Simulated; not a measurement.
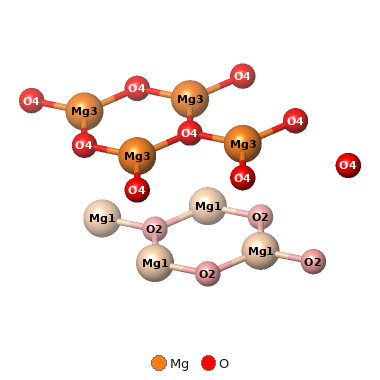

Three computed energy maps of cells of MgO. The picture above is the structure of the first map (first grid point; the lower layer is drawn fainter).

Map 1

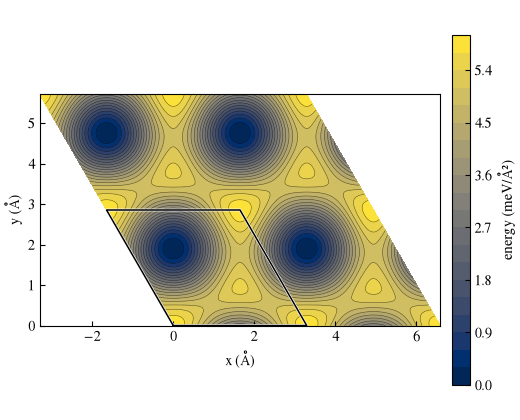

A bilayer of two MgO sheets of the honeycomb type, the upper one turned by 180 degrees about the normal (4 atoms in the cell). The upper layer of a bilayer is slid over the lower one; relaxed at each slide: nothing; the origin of the map has Mg3 above Mg1; the distance between the facing planes is held at 4.00 Å. Places are given modulo a cell vector. The map is drawn in real space over the plane of the slide. The grid has 6 × 6 points; 10 points were computed and 26 follow by symmetry. Energies are in meV/Å², from the lowest grid point. At a held distance the lowest stacking need not be the one that binds best once the distance relaxes. Computed with DFT PBE+D3(BJ), scalar-relativistic, plane waves, PAW. Settings: cutoff 420 eV, k-mesh 9×9×1, gaussian smearing 0.05 eV, no spin polarisation.

In the figure: filled contours, the outline of one cell of the 2 × 2 shown. Between grid points the surface is interpolated.

Map 2

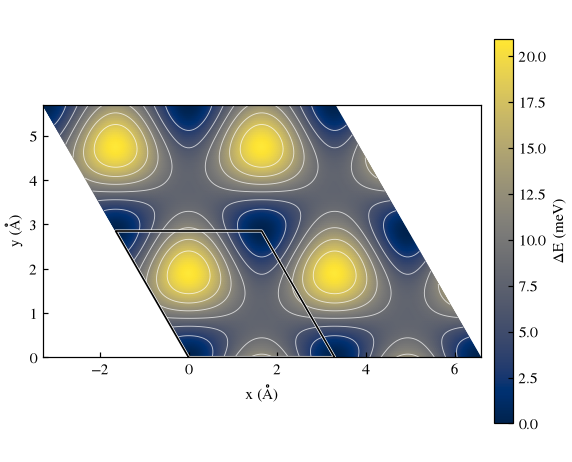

N₂ on a two-dimensional sheet of MgO of the honeycomb type (2 atoms of substrate and one adsorbate in a 1 × 1 cell). 
- N2 is moved over the surface cell at a fixed height above a rigid substrate; the origin of the map has the adsorbate above Mg1; the height is held at 3.70 Å.
- Places are given modulo a cell vector. The map is drawn in real space over the plane of the surface.
- The grid has 6 × 6 points; 10 points were computed and 26 follow by symmetry.
- Energies: meV, counted from the lowest grid point.
- With one adsorbate in each 1 × 1 cell, its nearest image is 3.3 Å away, so neighbouring adsorbates interact. At a fixed height the lowest place need not be the adsorption site.
- Theory: DFT PBE+D3(BJ), scalar-relativistic, plane waves, PAW. Settings: cutoff 420 eV, k-mesh 9×9×1, gaussian smearing 0.05 eV, no spin polarisation.

Drawn: a smooth colour map with a few white contour lines, the outline of one cell of the 2 × 2 shown. Between grid points the surface is interpolated.

Map 3

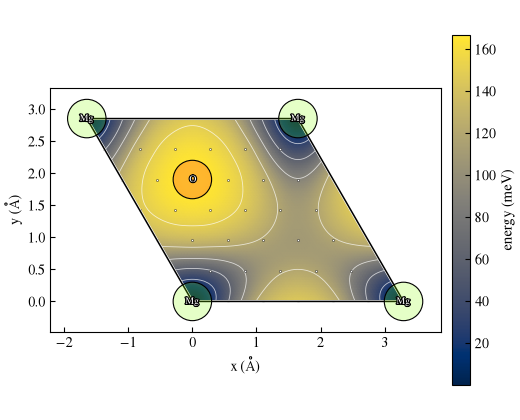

CO on a two-dimensional sheet of MgO of the honeycomb type (8 atoms of substrate and one adsorbate in a 2 × 2 cell). CO is moved over the surface cell; relaxed at each place: the height of the adsorbate's atoms; substrate rigid; the origin of the map has the adsorbate above Mg1. Places are given modulo a cell vector. The map is drawn in real space over the plane of the surface. Grid: 6 × 6 points; 10 points were computed and 26 follow by symmetry. Places are given in fractions of the 1 × 1 surface cell. All energies are given in meV relative to the lowest grid point. The calculation used DFT PBE+D3(BJ), scalar-relativistic, plane waves, PAW. Settings: cutoff 420 eV, k-mesh 6×6×1, gaussian smearing 0.05 eV, no spin polarisation.

The picture shows a smooth colour map with a few white contour lines, dots at the grid points, labelled circles for the atoms of the top layer, the outline of one cell of the plane. Between grid points the surface is interpolated.

Q: Summarise the maps one by one.

A: Map 1: The lowest grid point is at (2/6, 4/6) of the cell vectors. It is the only kind of minimum in the scanned range. The highest grid point, (0/6, 0/6) of the cell vectors, lies 5.88 meV/Å² above the lowest. On the interpolated surface the easiest way out of the lowest well to its copy in the next cell or period passes a barrier of about 5 meV/Å². Facing atoms of the upper layer at the lowest point: Mg above O, O above Mg; at the highest: Mg above Mg, O above a hollow.
Map 2: The lowest grid point is at the top site over a surface Mg atom, (0/6, 0/6) of the cell vectors. The highest grid point, the top site over a surface O atom, (2/6, 4/6) of the cell vectors, lies 20.9 meV above the lowest. On the interpolated surface the easiest way out of the lowest well to its copy in the next cell or period passes a barrier of about 7.9 meV.
Map 3: The lowest grid point is at the top site over a surface Mg atom, (0/6, 0/6) of the cell vectors. The highest grid point, the top site over a surface O atom, (2/6, 4/6) of the cell vectors, lies 167 meV above the lowest. On the interpolated surface the easiest way out of the lowest well to its copy in the next cell or period passes a barrier of about 111 meV.

PAW datasets: the set soft_1.

Cost: 3 timed runs behind this (inputs of 4 to 10 atoms) needed 1.9 to 31 min of wall time each, on one thread of various Arm Neoverse and Intel Xeon processors. Launch command: `dft run input.yaml --threads 1 --pin off --max-ram 3072MiB --backend cpu --events-out ev --progress --plain --runs-dir out`. The hosts were shared, so the times are rough. The program was a development build.
